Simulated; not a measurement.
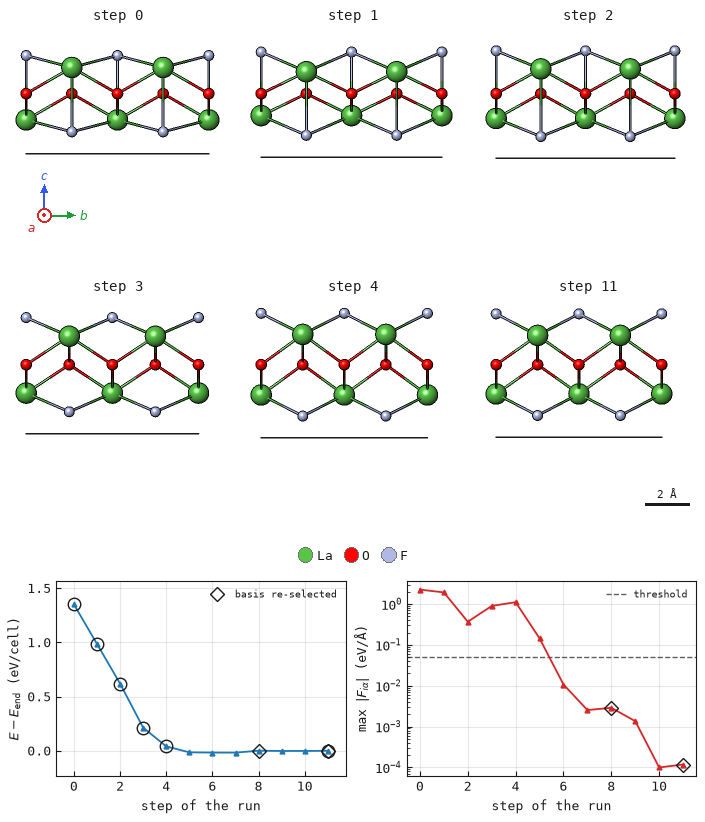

Frames of a relaxation of a slab of composition LaOF (coarse preliminary run), marked on the history of the run. Style: ball-and-stick. Shown: the 1 × 2 repeat of the cell, outlined in the plane, without the vacuum, along the a axis.

These are results of DFT PBE+D3(BJ), scalar-relativistic, plane waves, PAW, not measurements. Settings: plane-wave cutoff 420 eV; k-point mesh 6 × 6 × 1; occupations gaussian; smearing width 0.1 eV; no spin polarisation; cell and atoms relaxed; force threshold 0.05 eV/Å; at most 80 steps.

Q: Describe the path.

A: The energy falls by 1.350 eV per cell of the calculation in 9 accepted moves (11 points after the start). The largest force component goes from 2.3 to 0.00012 eV/Å. The SCF was repeated twice at an unchanged geometry on a basis and grid sized afresh for the cell, which shifted the energy by 17.5 meV per cell of the calculation at most. The largest moves relative to the cell and the layer's centre, 0.58 Å, are those of F atoms. By element the largest moves are F 0.58 Å, La 0.14 Å. O stays in place. In the plane the drawn cell goes a 4.181 → 3.791 Å (−9.3 %), b 8.363 → 7.582 Å (−9.3 %). Among the contacts that change: F–La 2.948 → 3.668 Å, F–La 3.007 → 2.856 Å, La–O 2.411 → 2.322 Å. Bond angles that change, for instance: La–F–La 159.0° → 139.6°, La–O–La 120.3° → 109.5°, La–O–La 104.3° → 109.5°. The run took 120 s on 2 threads of Arm Neoverse V2, with other jobs on the host, peak memory 0.78 GiB. From step 0 to 1: La atoms move most (0.20 Å), energy −0.365 eV per cell of the calculation. From step 1 to 2: La atoms move most (0.13 Å), energy −0.366 eV per cell of the calculation. From step 2 to 3: F atoms move most (0.19 Å), energy −0.406 eV per cell of the calculation. From step 3 to 4: F atoms move most (0.19 Å), energy −0.172 eV per cell of the calculation. From step 4 to 11: La atoms move most (0.04 Å), energy −40.6 meV per cell of the calculation.

```csv
step,"E − E(0), meV/atom","largest force component, eV/Å",note
0,0.00,2.2625,
1,-60.80,1.9376,
2,-121.80,0.3700,
3,-189.50,0.9022,
4,-218.22,1.1159,
5,-227.39,0.1450,
6,-227.76,0.0107,
7,-227.83,0.0025,
8,-224.91,0.0029,"same geometry, new basis"
9,-225.27,0.0014,
10,-225.25,0.0001,
11,-224.99,0.0001,"same geometry, new basis"
```
